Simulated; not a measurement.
# revPBE/3-21G run of [AlH4]− (SMILES [H][Al-]([H])([H])[H])

Aim: the vertical ionisation energy of [AlH4]− at revPBE/3-21G, from 2 runs. 

The calculation is run with an electronic-structure code.

6 further runs of the same task are left out: 6 that didn't finish.

### Step 1. Starting point

[AlH4]− has 5 atoms, charge -1, and is taken as a singlet. SMILES: `[H][Al-]([H])([H])[H]`. The shape comes from GFN2-xTB, which is rough for such elements, and wasn't checked as a minimum.

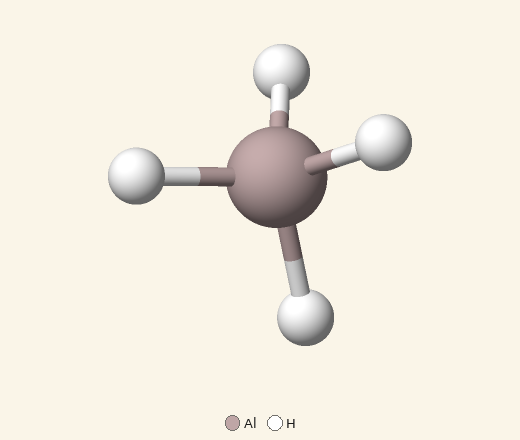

The structure, seen from a chosen angle (aluminium light grey, hydrogen white).

### Step 2. The energy at revPBE/3-21G

Contents of in.yaml:

```yaml
crystal:
  periodic: [false, false, false]
  atoms:
    - {symbol: Al, position_ang: [-0.001450, -0.001080, -0.000010]}
    - {symbol: H, position_ang: [0.012860, -0.019320, 1.627070]}
    - {symbol: H, position_ang: [1.530040, 0.013000, -0.552880]}
    - {symbol: H, position_ang: [-0.773910, 1.334120, -0.520140]}
    - {symbol: H, position_ang: [-0.767540, -1.326720, -0.554050]}
basis:
  gaussian:
    orbitals: 3-21G.json
total_charge: -1
hamiltonian:
  xc: {name: revPBE}
accuracy: high
```

The basis set 3-21G is read from a file made from the Basis Set Exchange's data (not shown).

Started as:

```bash
$ dft run in.yaml --threads 1 --pin off --max-ram 2610MiB --events-out events.jsonl --progress --plain --runs-dir runs
```

What it wrote:

```text
Warning: RAYON_NUM_THREADS=1 ignored (pool sized by the plan → 1); use --threads N
Functional definition: revPBE
  name "revPBE"
  parameter kappa = 1.245
  parameter beta = 0.06672455060314922
  exchange = pbe_x(kappa = kappa, mu = beta*pi^2/3)
  correlation = pbe_c(beta = beta)
425 factors; integrals over basis functions are off by at most 2.7e-9 eV
mean field evaluation 1: about -6623.2335 eV, gradient 1.1e1 eV
mean field evaluation 2: about -6623.5268 eV, gradient 6.4e0 eV
mean field evaluation 4: about -6623.7117 eV, gradient 2.9e-2 eV
mean field evaluation 8: about -6623.7079 eV, gradient 4.1e-4 eV
mean field -6623.70785524 eV, -243.4167739698 hartree, gradient 1.2e-9 eV, S^2 0.000000; 0 other end points of the search recorded, 0 dependent functions left out
reference -6623.70785983 eV, -243.4167741382 hartree; 9, 9 occupied and 12, 12 virtual orbitals, 425 factors
Total energy: -6623.70785983 eV, -243.4167741382 hartree
```

Run time: 0.87 s. Hardware: 1 thread of Arm Neoverse V1, shared host.

### Step 3. Doublet neutral AlH4, same level

Contents of in.yaml:

```yaml
crystal:
  periodic: [false, false, false]
  atoms:
    - symbol: Al
      position_ang: [-0.001450, -0.001080, -0.000010]
    - symbol: H
      position_ang: [0.012860, -0.019320, 1.627070]
    - symbol: H
      position_ang: [1.530040, 0.013000, -0.552880]
    - symbol: H
      position_ang: [-0.773910, 1.334120, -0.520140]
    - symbol: H
      position_ang: [-0.767540, -1.326720, -0.554050]
basis:
  gaussian: {orbitals: 3-21G.json}
magnetization: {spin_polarized: true, initial_magnetization: 1}
hamiltonian: {xc: {name: revPBE}}
accuracy: high
```

The basis set 3-21G is read from a file made from the Basis Set Exchange's data (not shown).

Started as:

```bash
$ dft run in.yaml --threads 1 --pin off --max-ram 2610MiB --events-out events.jsonl --progress --plain --runs-dir runs
```

What it wrote:

```text
Warning: RAYON_NUM_THREADS=1 ignored (pool sized by the plan → 1); use --threads N
Functional definition: revPBE
  name "revPBE"
  parameter kappa = 1.245
  parameter beta = 0.06672455060314922
  exchange = pbe_x(kappa = kappa, mu = beta*pi^2/3)
  correlation = pbe_c(beta = beta)
424 factors; integrals over basis functions are off by at most 3.4e-9 eV
mean field evaluation 1: about -6618.6076 eV, gradient 8.9e0 eV
mean field evaluation 2: about -6616.8759 eV, gradient 1.5e1 eV
mean field evaluation 4: about -6618.7031 eV, gradient 7.6e0 eV
mean field evaluation 8: about -6619.1365 eV, gradient 5.5e0 eV
mean field evaluation 16: about -6619.6853 eV, gradient 2.2e-8 eV
mean field evaluation 32: about -6619.6850 eV, gradient 6.8e-9 eV
mean field -6619.68527691 eV, -243.2689469426 hartree, gradient 6.0e-8 eV, S^2 0.753869; 4 other end points of the search recorded, 0 dependent functions left out
reference -6619.68528172 eV, -243.2689471193 hartree; 9, 8 occupied and 12, 13 virtual orbitals, 424 factors
Total energy: -6619.68528172 eV, -243.2689471193 hartree
```

Wall time 4.2 s (1 thread of Arm Neoverse V1, shared host); peak memory 0.12 GiB.

### Step 4. What came out

At revPBE/3-21G:

```
                                           quantity          value
                      singlet [AlH4]−: total energy  -243.41677 Eh
                 doublet neutral AlH4: total energy  -243.26895 Eh
                         doublet neutral AlH4: ⟨S²⟩          0.754
vertical detachment energy (to the doublet neutral)       4.023 eV
```

What this shows: Removing an electron at fixed nuclei costs 4.02 eV (388 kJ/mol).
